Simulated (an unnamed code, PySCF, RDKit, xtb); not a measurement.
# GeSiH5ClOF+: a search for the lowest isomer, part 3 of 3

Given the formula GeSiH5ClOF+ (charge +1) and nothing else, which arrangement of the atoms is the most stable in the gas at 298.15 K, and what are its properties?

xtb, the unnamed code and PySCF; isolated molecules. The steps go on from the part before.

## Step 15: Frequencies after a tight-binding relaxation (GFN2-xTB)

start.xyz

```xyz
10
c717a
Cl     2.708396     1.161243     1.534794
F      1.675854    -0.693000    -0.625204
Ge    -1.420047    -0.234512    -0.214296
O      0.056471     1.106484     0.066295
Si     1.772793     0.840064    -0.212265
H      2.201754     1.704084    -1.310320
H     -0.215309     1.914014     0.543684
H     -1.227167    -0.537981    -1.700103
H     -2.584620     0.685845     0.165501
H     -1.035565    -1.319704     0.792528
```

The run is started by

```console
xtb start.xyz --gfn 2 --ohess tight --chrg 1
```

The program printed, cut to the lines that bear on the results:

```text
[...]
         ::                     SUMMARY                     ::
         :::::::::::::::::::::::::::::::::::::::::::::::::::::
         :: total energy             -19.272796765137 Eh    ::
         :: gradient norm              0.000161885601 Eh/a0 ::
         :: HOMO-LUMO gap              5.489268002844 eV    ::
         ::.................................................::
         :: SCC energy               -19.348960065531 Eh    ::
         :: -> isotropic ES            0.119550353668 Eh    ::
         :: -> anisotropic ES         -0.002613877944 Eh    ::
         :: -> anisotropic XC         -0.007446593135 Eh    ::
         :: -> dispersion             -0.006173526229 Eh    ::
         :: repulsion energy           0.076163300394 Eh    ::
         :: add. restraining           0.000000000000 Eh    ::
         :: total charge               1.000000000000 e     ::
         :::::::::::::::::::::::::::::::::::::::::::::::::::::
[...]
          | TOTAL ENERGY              -19.272796765194 Eh   |
          | TOTAL ENTHALPY            -19.214898673182 Eh   |
          | TOTAL FREE ENERGY         -19.259368984337 Eh   |
          | GRADIENT NORM               0.000161732460 Eh/α |
[...]
```

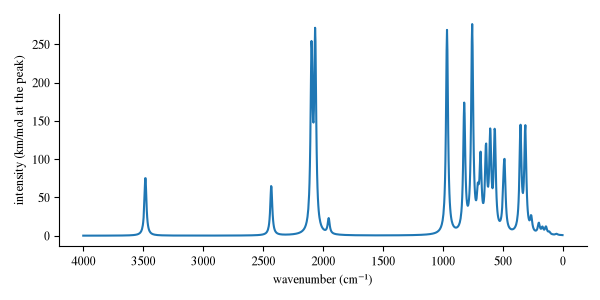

Harmonic infrared spectrum, unscaled, lines broadened by 10 cm⁻¹.

## Step 16: Electronic excitations (TD-PBE0/def2-SVPD)

An in-house driver calls PySCF's response routines at TD-PBE0/def2-SVPD; it has no typed input.

The program printed:

```text
coarse grid: 42984 points
cycle   1  E = -3003.2100188030  dE = -3.962e-03  |g| = 7.800e-01  |ddm| = 3.788e+00
cycle   2  E = -3003.1268768911  dE =  8.314e-02  |g| = 1.078e+00  |ddm| = 1.861e+00
cycle   3  E = -3003.3176938171  dE = -1.908e-01  |g| = 1.088e-01  |ddm| = 9.749e-01
cycle   4  E = -3003.3197514041  dE = -2.058e-03  |g| = 3.190e-02  |ddm| = 1.594e-01
cycle   5  E = -3003.3198984297  dE = -1.470e-04  |g| = 4.055e-03  |ddm| = 3.293e-02
cycle   6  E = -3003.3199021318  dE = -3.702e-06  |g| = 1.824e-03  |ddm| = 8.514e-03
final grid: 86384 points
cycle   7  E = -3003.3198973823  dE =  4.029e-07  |g| = 2.297e-03  |ddm| = 8.167e-03
cycle   8  E = -3003.3198963769  dE =  1.005e-06  |g| = 3.133e-03  |ddm| = 7.200e-03
cycle   9  E = -3003.3198986820  dE = -2.305e-06  |g| = 3.429e-04  |ddm| = 3.886e-03
cycle  10  E = -3003.3198987057  dE = -2.371e-08  |g| = 1.829e-05  |ddm| = 3.496e-04
cycle  11  E = -3003.3198987058  dE = -7.685e-11  |g| = 3.647e-06  |ddm| = 3.090e-05
converged SCF energy = -3003.3198987058

Static polarisability (au): isotropic 65.250, principal 57.932 62.531 75.286

Singlet excitations
state   eV       nm        f      main configurations
  1   7.0655    175.5   0.02134   H->L 0.96
  2   7.1365    173.7   0.00614   H-2->L 0.56, H-1->L 0.40
  3   7.3441    168.8   0.02921   H-1->L 0.51, H-2->L 0.38
  4   7.5160    165.0   0.00727   H-3->L 0.90
  5   8.2429    150.4   0.00208   H-4->L 0.46, H->L+1 0.31, H->L+2 0.14
  6   8.2675    150.0   0.01622   H-4->L 0.45, H->L+1 0.41
  7   8.5991    144.2   0.00681   H-1->L+1 0.54, H->L+2 0.20, H-1->L+2 0.11
  8   8.8168    140.6   0.04378   H-1->L+1 0.32, H-1->L+2 0.15, H->L+2 0.14

Triplet excitations (Tamm-Dancoff, eV): 6.6243 6.8506 6.9479
```

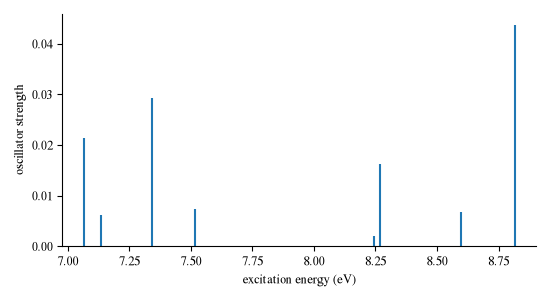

Vertical excitations as sticks.

The roots found:

| excited state | energy (eV) | strength |
| --- | --- | --- |
| 1 | 7.066 | 0.0213 |
| 2 | 7.136 | 0.0061 |
| 3 | 7.344 | 0.0292 |
| 4 | 7.516 | 0.0073 |
| 5 | 8.243 | 0.0021 |
| 6 | 8.268 | 0.0162 |
| 7 | 8.599 | 0.0068 |
| 8 | 8.817 | 0.0438 |

## Step 17: NMR shieldings (GIAO PBE0/pcSseg-1)

An in-house driver calls PySCF's response routines at GIAO PBE0/pcSseg-1; it has no typed input.

The program printed:

```text
coarse grid: 42984 points
cycle   1  E = -3003.5195859286  dE = -3.609e-02  |g| = 1.136e+00  |ddm| = 2.941e+00
cycle   2  E = -3003.4173535871  dE =  1.022e-01  |g| = 1.387e+00  |ddm| = 1.427e+00
cycle   3  E = -3003.6604760898  dE = -2.431e-01  |g| = 1.710e-01  |ddm| = 8.328e-01
cycle   4  E = -3003.6645433349  dE = -4.067e-03  |g| = 6.227e-02  |ddm| = 1.255e-01
cycle   5  E = -3003.6649864921  dE = -4.432e-04  |g| = 5.512e-03  |ddm| = 3.510e-02
cycle   6  E = -3003.6649905152  dE = -4.023e-06  |g| = 2.568e-03  |ddm| = 5.388e-03
final grid: 86384 points
cycle   7  E = -3003.6649903701  dE =  1.482e-06  |g| = 3.992e-03  |ddm| = 4.066e-03
cycle   8  E = -3003.6649863486  dE =  4.021e-06  |g| = 6.348e-03  |ddm| = 5.874e-03
cycle   9  E = -3003.6649930362  dE = -6.688e-06  |g| = 2.344e-04  |ddm| = 3.501e-03
cycle  10  E = -3003.6649930469  dE = -1.071e-08  |g| = 1.887e-05  |ddm| = 2.106e-04
cycle  11  E = -3003.6649930470  dE = -7.367e-11  |g| = 5.229e-06  |ddm| = 1.682e-05
converged SCF energy = -3003.6649930470

GIAO shielding tensors (ppm)
atom      isotropic    diamagn.    paramagn.     s11        s22        s33       span
  0 Cl     821.350    1147.330    -325.980    679.394    765.903   1018.753    339.359
  1 F      312.550     469.757    -157.207    265.754    305.360    366.536    100.782
  2 Ge    1256.719    2756.966   -1500.246   1088.558   1157.582   1524.018    435.460
  3 O      283.996     401.690    -117.694    237.427    276.410    338.152    100.725
  4 Si     363.664     877.085    -513.421    303.865    353.625    433.503    129.639
  5 H       25.520      25.608      -0.089     21.308     22.876     32.374     11.066
  6 H       27.716      31.582      -3.865     17.505     24.285     41.358     23.853
  7 H       24.696      27.026      -2.330     18.219     21.709     34.159     15.940
  8 H       24.834      26.685      -1.851     18.338     21.282     34.881     16.543
  9 H       24.599      27.508      -2.909     17.971     22.011     33.816     15.845
```

Isotropic shieldings, averaged over atoms that the bond graph makes equivalent (absolute, not shifts):

| atoms | shielding (ppm) |
| --- | --- |
| Cl1 | 821.4 |
| F2 | 312.5 |
| Ge3 | 1256.7 |
| O4 | 284.0 |
| Si5 | 363.7 |
| H6 | 25.52 |
| H7 | 27.72 |
| H8, H9, H10 | 24.71 |

## Step 18: One electron fewer at the same geometry (PBE0/def2-SVPD)

input.yaml

```yaml
crystal:
  periodic: [false, false, false]
  atoms:
    - {symbol: Cl, position_ang: [2.708396, 1.161243, 1.534794]}
    - {symbol: F, position_ang: [1.675854, -0.693000, -0.625204]}
    - {symbol: Ge, position_ang: [-1.420047, -0.234512, -0.214296]}
    - {symbol: O, position_ang: [0.056471, 1.106484, 0.066295]}
    - {symbol: Si, position_ang: [1.772793, 0.840064, -0.212265]}
    - {symbol: H, position_ang: [2.201754, 1.704084, -1.310320]}
    - {symbol: H, position_ang: [-0.215309, 1.914014, 0.543684]}
    - {symbol: H, position_ang: [-1.227167, -0.537981, -1.700103]}
    - {symbol: H, position_ang: [-2.584620, 0.685845, 0.165501]}
    - {symbol: H, position_ang: [-1.035565, -1.319704, 0.792528]}
basis:
  gaussian: {orbitals: def2-SVPD}
hamiltonian: {xc: {name: PBE0}}
total_charge: 2
magnetization: {spin_polarized: true, initial_magnetization: 1}
```

The run is started by

```console
dft run input.yaml --threads 2 --pin off --max-ram 4350MiB --events-out events.jsonl --progress --plain --runs-dir runs
```

The program printed, cut to the lines that bear on the results:

```text
Warning: RAYON_NUM_THREADS=2 ignored (pool sized by the plan → 2); use --threads N
Functional definition: PBE0
  name "PBE0"
[...]
1678 factors; integrals over basis functions are off by at most 1.2e-3 eV
[...]
mean field -81707.95039668 eV, -3002.7117934400 hartree, gradient 2.0e-6 eV, S^2 0.755511; 16 other end points of the search recorded, 0 dependent functions left out
reference -81707.95044346 eV, -3002.7117951590 hartree; 42, 41 occupied and 133, 134 virtual orbitals, 1678 factors
Total energy: -81707.95044346 eV, -3002.7117951590 hartree
```

Wall time 59 s (2 threads of Intel Xeon 6975P-C (Granite Rapids), shared host); peak memory 0.92 GiB.

Difference from the parent: 16.55 eV.

## Step 19: One electron more at the same geometry (PBE0/def2-SVPD)

input.yaml: that of step 18 with these lines changed.

```diff
@@ -14,5 +14,10 @@
 basis:
-  gaussian: {orbitals: def2-SVPD}
-hamiltonian: {xc: {name: PBE0}}
-total_charge: 2
-magnetization: {spin_polarized: true, initial_magnetization: 1}
+  gaussian:
+    orbitals: def2-SVPD
+magnetization:
+  spin_polarized: true
+  initial_magnetization: 1
+hamiltonian:
+  xc: {name: PBE0}
+scf:
+  lower_state_search: off
```

The run is started by

```console
dft run input.yaml --threads 2 --pin off --max-ram 4350MiB --events-out events.jsonl --progress --plain --runs-dir runs
```

The program printed, cut to the lines that bear on the results:

```text
Warning: RAYON_NUM_THREADS=2 ignored (pool sized by the plan → 2); use --threads N
Functional definition: PBE0
  name "PBE0"
[...]
1678 factors; integrals over basis functions are off by at most 1.2e-3 eV
[...]
mean field -81729.06303878 eV, -3003.4876687265 hartree, gradient 6.3e-6 eV, S^2 0.753077; 0 other end points of the search recorded, 0 dependent functions left out
reference -81729.06308612 eV, -3003.4876704663 hartree; 43, 42 occupied and 132, 133 virtual orbitals, 1678 factors
Total energy: -81729.06308612 eV, -3003.4876704663 hartree
Checks for a lower state left out: stability, starts, cluster_reference, orbital_swaps, neighbouring_geometries, increment
```

It took 6.3 s on 2 threads of Intel Xeon 6975P-C (Granite Rapids), shared host; peak memory 0.59 GiB.

Parent less the species with the added electron: 4.57 eV.

## Step 20: The triplet at the same geometry (PBE0/def2-SVPD)

input.yaml: that of step 19 with these lines changed.

```diff
@@ -16,8 +16,7 @@
     orbitals: def2-SVPD
+total_charge: 1
 magnetization:
   spin_polarized: true
-  initial_magnetization: 1
+  initial_magnetization: 2
 hamiltonian:
-  xc: {name: PBE0}
-scf:
-  lower_state_search: off
+  xc: pbe0
```

The run is started by

```console
dft run input.yaml --threads 2 --pin off --max-ram 4350MiB --events-out events.jsonl --progress --plain --runs-dir runs
```

The program printed, cut to the lines that bear on the results:

```text
Warning: RAYON_NUM_THREADS=2 ignored (pool sized by the plan → 2); use --threads N
Functional definition: PBE0
  name "PBE0"
[...]
1678 factors; integrals over basis functions are off by at most 1.2e-3 eV
[...]
mean field -81717.75599665 eV, -3003.0721425925 hartree, gradient 2.0e-6 eV, S^2 2.007552; 8 other end points of the search recorded, 0 dependent functions left out
reference -81717.75604186 eV, -3003.0721442537 hartree; 43, 41 occupied and 132, 134 virtual orbitals, 1678 factors
Total energy: -81717.75604186 eV, -3003.0721442537 hartree
```

Run time: 29 s. Hardware: 2 threads of Intel Xeon 6975P-C (Granite Rapids), shared host; peak memory 0.8 GiB.

It lies 6.74 eV above the singlet.

## Step 21: Summary of results

What follows sums up all 3 parts.

| quantity | value |
| --- | --- |
| lowest structure found | F[Si@H](Cl)[OH+][GeH3], singlet, C1 |
| next finalist | F[SiH2][OH+][GeH2][Cl], singlet, 9.3 kcal/mol higher in G |
| share at equilibrium, among the finalists | 100.0 % |
| funnel | 38 starts, 35 minima at GFN2-xTB, 13 screening runs, 2 rescued, 5 relaxed, 3 ranked |
| harmonic wavenumbers, lowest and highest (B3LYP/6-31G*) | 30 and 3694 cm⁻¹ |
| rotational constants, same geometry | 0.1493, 0.02625, 0.02434 cm⁻¹ |
| HOMO energy (PBE0/def2-SVPD) | -14.29 eV |
| LUMO energy (PBE0/def2-SVPD) | -6.27 eV |
| HOMO–LUMO gap (PBE0/def2-SVPD) | 8.02 eV |
| lowest excitation (TD-PBE0/def2-SVPD) | 7.07 eV (f = 0.021) |
| strongest of the states computed, same level | 8.82 eV (f = 0.044) |
| lowest triplet excitation, same level, Tamm-Dancoff | 6.62 eV |
| vertical ionisation energy | 16.55 eV |
| vertical recombination energy (electron added) | 4.57 eV |
| vertical triplet less singlet | +6.74 eV |

What this shows: The lowest structure found is `F[Si@H](Cl)[OH+][GeH3]`. Among the finalists first place is clear (9.3 kcal/mol); structures outside the list aren't covered. HF/STO-3G, r2SCAN-D4/def2-SVP, B3LYP/6-31G*, HF/def2-SVP and MP2/def2-SVP already put its bonding pattern lowest among the structures in one piece; GFN2-xTB favours the singlet F[SiH2][OH+][GeH2][Cl] (c343b, not a finalist). 3 minima inside the window were never screened. Lowest found is not proven lowest: the search is finite, and each finalist counts with one conformer. Patterns outside the rules of the enumeration were met only by chance.
